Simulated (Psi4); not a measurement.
# CHO2 (SMILES [O]C=O), step by step

We compute a geometry optimisation (doublet CHO2, USVWN-RPA/3-21G), then the energy (singlet [CHO2]+, SVWN-RPA/3-21G), then a geometry optimisation (singlet [CHO2]+, SVWN-RPA/3-21G) of CHO2. 

The calculation is run with Psi4 1.11.

## 1. The system as given

CHO2: 4 atoms, total charge 0, spin state doublet. As SMILES, `[O]C=O`. All atoms were displaced at random from a relaxed shape. The run starts from this shape.

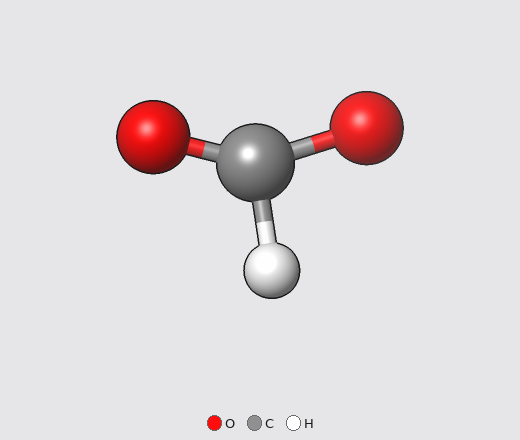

The structure, seen from a chosen angle (oxygen red, carbon grey, hydrogen white).

## 2. A geometry optimisation at USVWN-RPA/3-21G (density fitting) (run 1)

Contents of calc.py:

```python
import psi4

psi4.set_memory(1600000000)
psi4.set_num_threads(1)
psi4.core.set_output_file('output.dat', False)

geom = psi4.geometry("""
0 2
O
C 1 1.238895
O 2 1.109342 1 148.14938
H 2 1.148591 3 112.52347 1 -173.54874
""")

psi4.set_options({
    'basis': '3-21G',
    'reference': 'uks',
})

E = psi4.optimize("svwn")
print(f'total energy {E:.8f} hartree = {E * 27.211386:.5f} eV')
print(geom.to_string(dtype='xyz', units='Angstrom'))
```

On the command line:

```bash
python calc.py
```

output.dat, cut to the lines that bear on the results:

```text
[...]
  Running in c1 symmetry.
[...]
  Nuclear repulsion =   65.742562816927375
[...]
  Multiplicity = 2
[...]
  Nalpha       = 12
  Nbeta        = 11
[...]
    Number of basis functions: 29
[...]
   @DF-UKS iter   1:  -186.95079995805216    9.15006e-02   1.81826e-02 ADIIS/DIIS
[...]
   @DF-UKS iter  10:  -187.07841669675997    1.42109e-13   5.72565e-09 DIIS
[...]
   @S^2 Observed:                7.515447335E-01
[...]
    Orbital Energies [Eh]
    ---------------------
    Alpha Occupied:
       1A    -18.588004     2A    -18.587634     3A     -9.897443
       4A     -1.054243     5A     -0.996569     6A     -0.582778
       7A     -0.469761     8A     -0.445662     9A     -0.443179
      10A     -0.312673    11A     -0.309512    12A     -0.286758
    Alpha Virtual:
      13A     -0.062915    14A      0.058630    15A      0.153856
      16A      0.308155    17A      0.577036    18A      0.625758
      19A      0.658470    20A      0.785835    21A      1.079553
      22A      1.284487    23A      1.344385    24A      1.421948
      25A      1.441907    26A      1.443962    27A      1.521585
[...]
  @DF-UKS Final Energy:  -187.07841669675997
   => Energetics <=
    Nuclear Repulsion Energy =             62.0189520885881294
    One-Electron Energy =                -379.6683422176469094
    Two-Electron Energy =                 152.3793578567174336
    DFT Exchange-Correlation Energy =     -21.8083844244186622
    Empirical Dispersion Energy =           0.0000000000000000
    VV10 Nonlocal Energy =                  0.0000000000000000
    Total Energy =                       -187.0784166967599731
[...]
 Multipole Moments:
 ------------------------------------------------------------------------------------
     Multipole            Electronic (a.u.)      Nuclear  (a.u.)        Total (a.u.)
 ------------------------------------------------------------------------------------
 L = 1.  Multiply by 2.5417464519 to convert [e a0] to [Debye]
 Dipole X            :         -0.0000731            0.0001094            0.0000363
 Dipole Y            :         -0.6705615            1.2570459            0.5864844
 Dipole Z            :         -0.2309393            0.4328047            0.2018654
 Magnitude           :                                                    0.6202528
[...]
  -Total Gradient:
     Atom            X                  Y                   Z
    ------   -----------------  -----------------  -----------------
       1        0.000003509004    -0.000011934613    -0.000131285335
       2       -0.000009488346     0.000109702989     0.000036191801
       3        0.000003508416    -0.000111135574     0.000103860686
       4        0.000002468482    -0.000034434337    -0.000025215305
[...]
    Final optimized geometry and variables:
    Molecular point group: c1
    Full point group: C1
    Geometry (in Angstrom), charge = 0, multiplicity = 2:
    O
    C             1    1.250400
    O             2    1.250364      1  141.981914
    H             2    1.155970      3  109.022585      1 -179.993739
[...]
```

The script printed:

```text
Some dependencies such as QCElemental have not yet finished migration to pydantic v2. If issues are encountered please downgrade pydantic or upgrade QCElemental as appropriate
	Energy has increased in a minimization.
	Energy ratio indicates iffy step.
	Intrafrag trust radius decreased to   0.25.
Optimizer: Optimization complete!
total energy -187.07841670 hartree = -5090.66301 eV
4
0 2 CHO2
O                    -0.000002674749     0.249264168914    -1.164508373573
C                    -0.000002674749     0.249264168914     0.085891821701
O                    -0.000002674749    -0.520847863886     1.070949189863
H                     0.000116748212     1.342284566197     0.462152933317
```

It took 14 s on 1 thread of Intel Xeon Platinum 8375C at 2.90GHz (Ice Lake), shared host; peak memory 0.24 GiB.

Steps, from the record of the run:

```
step  energy from the first frame kept (eV)  largest force (eV/Å)
   0                                 0.0000               13.5857
   1                                -0.7251                3.4440
   2                                -0.7943                1.7698
   3                                -0.6885                2.1153
   4                                -0.7827                1.2474
   5                                -0.8291                0.3703
   6                                -0.8319                0.1803
   7                                -0.8324                0.0749
   8                                -0.8325                0.0078
```

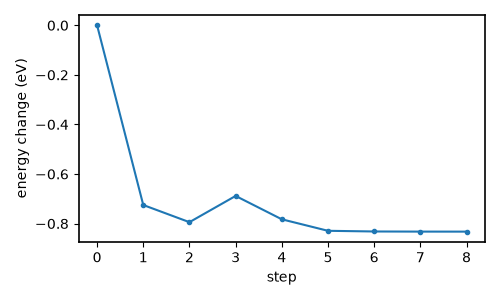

Energy along the run.

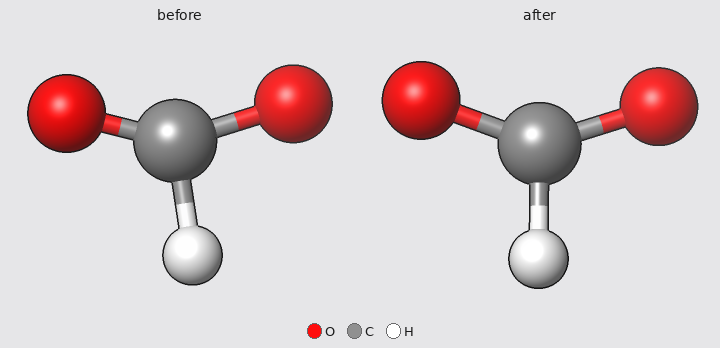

Before and after, at one scale.

After the run. Bond lengths: O1–C2 1.250 Å, C2–O3 1.250 Å, C2–H4 1.156 Å. Angles: O1–C2–O3 142.0°, O1–C2–H4 109.0°, O3–C2–H4 109.0°.

## 3. The singlet cation: the energy at SVWN-RPA/3-21G (density fitting) (run 2)

Contents of input.dat:

```
memory 1.6 GB

molecule {
  1 1
  O     -1.119929     0.050619     0.375826
  C      0.073525    -0.084732     0.028194
  O      1.070548    -0.820739     0.194473
  H      0.351960     0.767750    -0.701200
  units angstrom
  symmetry c1
}

set basis 3-21G

energy_value, wavefunction = energy('svwn', return_wfn=True)
print_variables()
```

On the command line:

```bash
psi4 -n 1 input.dat output.dat
```

output.dat, cut to the lines that bear on the results:

```text
[...]
  Running in c1 symmetry.
[...]
  Nuclear repulsion =   62.018957348391162
[...]
  Multiplicity = 1
[...]
  Nalpha       = 11
  Nbeta        = 11
[...]
    Number of basis functions: 29
[...]
   @DF-RKS iter   1:  -186.59066836943302    2.00701e-01   7.94580e-03 DIIS/ADIIS
[...]
   @DF-RKS iter   9:  -186.61777514518727   -6.93302e-08   8.69655e-07 DIIS
[...]
    Orbital Energies [Eh]
    ---------------------
    Doubly Occupied:
       1A    -18.992103     2A    -18.991735     3A    -10.261324
       4A     -1.419175     5A     -1.364873     6A     -0.936679
       7A     -0.814211     8A     -0.793262     9A     -0.789734
      10A     -0.665843    11A     -0.657799
[...]
  @DF-RKS Final Energy:  -186.61777514518727
   => Energetics <=
    Nuclear Repulsion Energy =             62.0189573483911616
    One-Electron Energy =                -371.2360011986732502
    Two-Electron Energy =                 143.9086421489879513
    DFT Exchange-Correlation Energy =     -21.3093734438931222
    Empirical Dispersion Energy =           0.0000000000000000
    VV10 Nonlocal Energy =                  0.0000000000000000
    Total Energy =                       -186.6177751451872666
[...]
 Multipole Moments:
 ------------------------------------------------------------------------------------
     Multipole            Electronic (a.u.)      Nuclear  (a.u.)        Total (a.u.)
 ------------------------------------------------------------------------------------
 L = 1.  Multiply by 2.5417464519 to convert [e a0] to [Debye]
 Dipole X            :         -0.0507212            0.3203028            0.2695816
 Dipole Y            :         -0.1552211            0.9804176            0.8251965
 Dipole Z            :          0.1328318           -0.8388514           -0.7060197
 Magnitude           :                                                    1.1189671
[...]
```

Run time: 2.2 s. Hardware: 1 thread of Intel Xeon Platinum 8375C at 2.90GHz (Ice Lake), shared host; peak memory 0.21 GiB.

(Part 1 of 2 ends here.)
